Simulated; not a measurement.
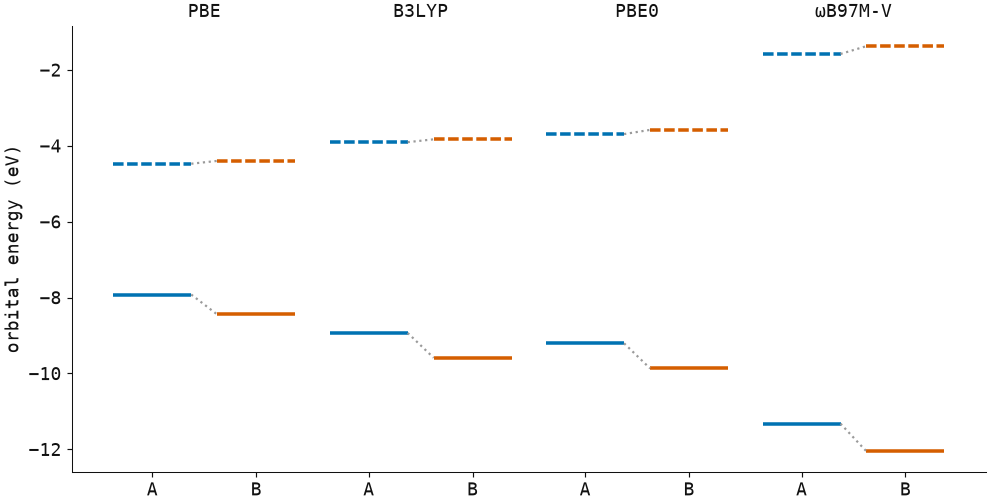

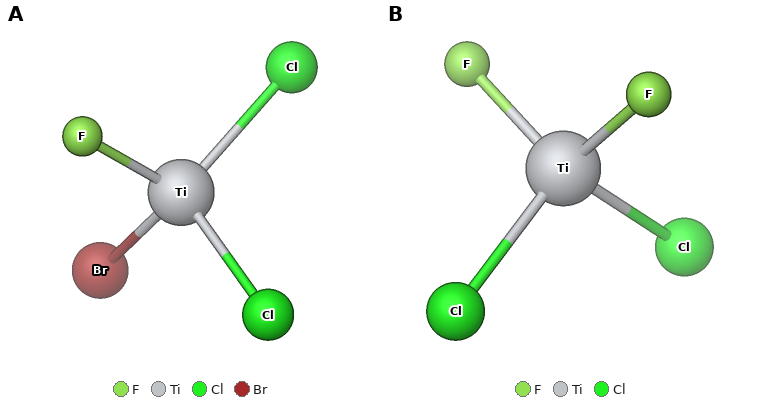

One change: A, TiBrCl₂F (SMILES [F][Ti]([Cl])([Cl])[Br]), becomes B, TiCl₂F₂ (SMILES [F][Ti]([F])([Cl])[Cl]). Br on Ti is replaced by F. HOMO (solid) and LUMO (dashed) computed in def2-TZVPP at PBE0-D4/def2-TZVP geometries, both minima by their frequencies, gas phase.

Q: What does the change do to HOMO and LUMO?

A: PBE: the HOMO falls by 0.53 eV, the LUMO rises by 0.07 eV, and the separation goes from 3.45 to 4.05 eV. B3LYP: the HOMO falls by 0.65 eV, the LUMO rises by 0.07 eV, and the separation goes from 5.03 to 5.76 eV. PBE0: the HOMO falls by 0.66 eV, the LUMO rises by 0.11 eV, and the separation goes from 5.51 to 6.29 eV. ωB97M-V: the HOMO falls by 0.73 eV, the LUMO rises by 0.21 eV, and the separation goes from 9.74 to 10.68 eV.

Q: Do the functionals agree on the effect?

A: They agree on the direction for both levels; the HOMO shift lies between −0.73 and −0.53 eV and the LUMO shift between 0.07 and 0.21 eV, while the separations themselves differ by up to 6.6 eV between functionals.
